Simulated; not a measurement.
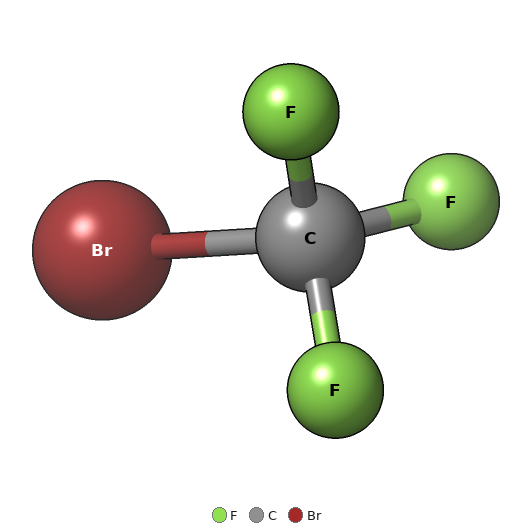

A ball-and-stick model of a molecule. Every bond is drawn as one stick, whatever its order.

The geometry was computed by an optimisation with PBE0-D4/def2-TZVP.

What is the molecular formula?

Answer. CBrF₃, 5 atoms: 1 carbon, 1 bromine and 3 fluorine.

What is the point group of this geometry?

Answer. C3v.

The parts below concern this one geometry. Atoms keep their numbers from picture to picture.

## Geometry

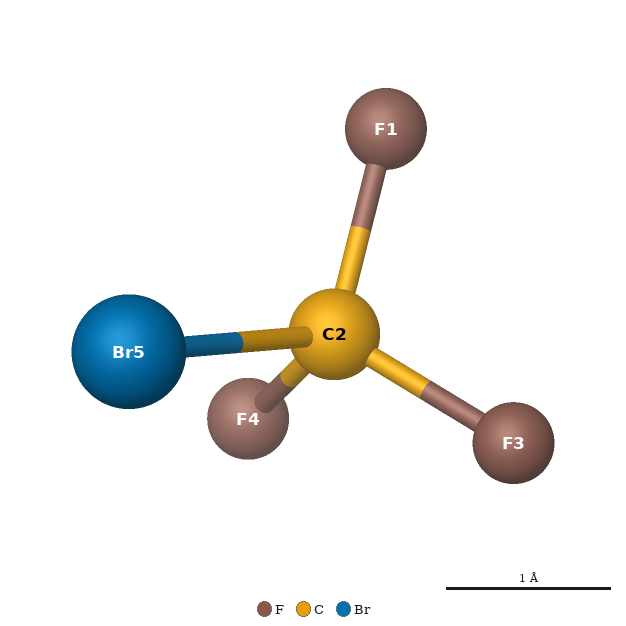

The atoms are numbered.

What is the geometry at C2?

Answer. C2 has 4 neighbours (F1 at 1.32, F3 at 1.32, F4 at 1.32, Br5 at 1.93 Å); the arrangement is tetrahedral.

## Dipole moment

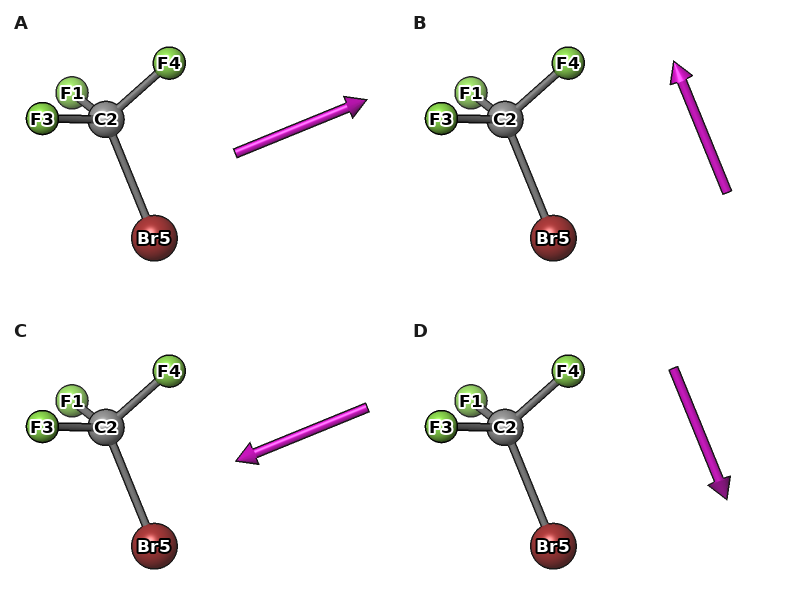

The same molecule four times, each with an arrow. Method: RKS ωB97M-V/def2-TZVPP.

Which arrow points along the dipole moment, from the negative to the positive end?

Answer. D. The dipole moment is 0.42 D; it points from the side of F1, F3, F4 to the side of Br5 (the outermost atoms at the two ends).

## Thermal motion

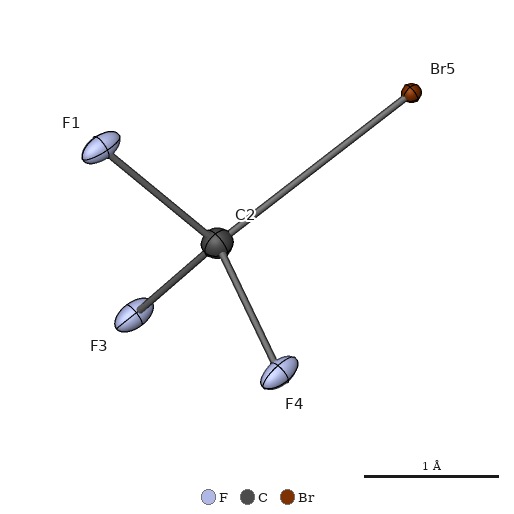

Displacement ellipsoids at the 50 % level, enlarged 2 times, from the internal vibrations of the free molecule (harmonic, no overall translation or rotation; no half-axis is drawn under 0.075 Å). Vibrations computed with RKS PBE0-D4/def2-TZVP. Temperature: 298 K.

List U_eq and the three principal root-mean-square amplitudes for each kind of atom.

```csv
atom,U_eq (Å²),rms amplitudes (Å)
"F1, F3, F4",0.0016,"0.030, 0.031, 0.055"
C2,0.0015,"0.038, 0.038, 0.039"
Br5,0.00019,"0.010, 0.010, 0.020"
```

## Charges

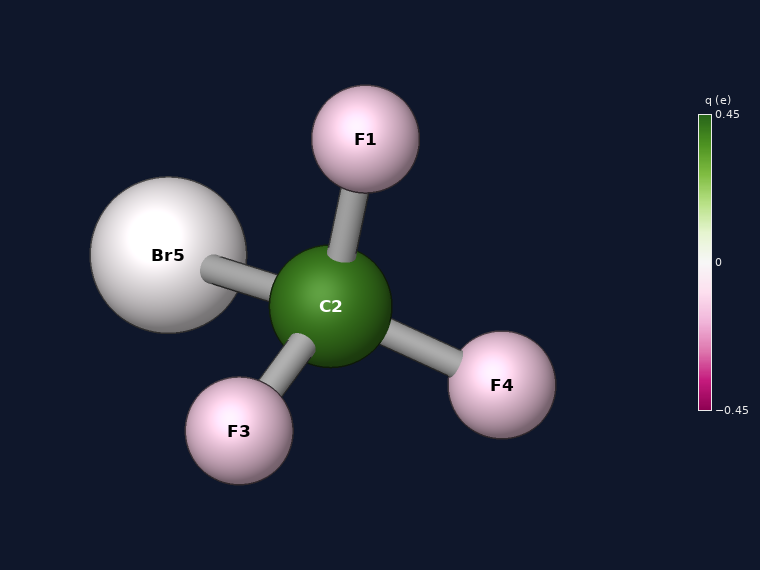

Atoms are coloured by their Mulliken charges. Method: RKS ωB97M-V/def2-TZVPP.

Give the Mulliken charges atom by atom.

| atom | value (e) |
| --- | --- |
| F1 | −0.13 |
| C2 | 0.40 |
| F3 | −0.13 |
| F4 | −0.13 |
| Br5 | −0.02 |

Mulliken values depend strongly on the basis set and can even reverse the polarity of a bond.

Wall times with 5 atoms in the input: wB97M-V/def2-TZVPP single point, 5.5 s; PBE0-D4/def2-TZVP relaxation, 11 s; PBE0-D4/def2-TZVP vibrational analysis, 26 s. They ran on 4 threads of Arm Neoverse V2. Launch command: `dft run in.yaml --threads 4 --pin off --events-out ev --progress --plain --max-ram 10444MiB`. The times give a sense of scale, and aren't a controlled comparison. The hosts were shared with other jobs. The program was a development build.
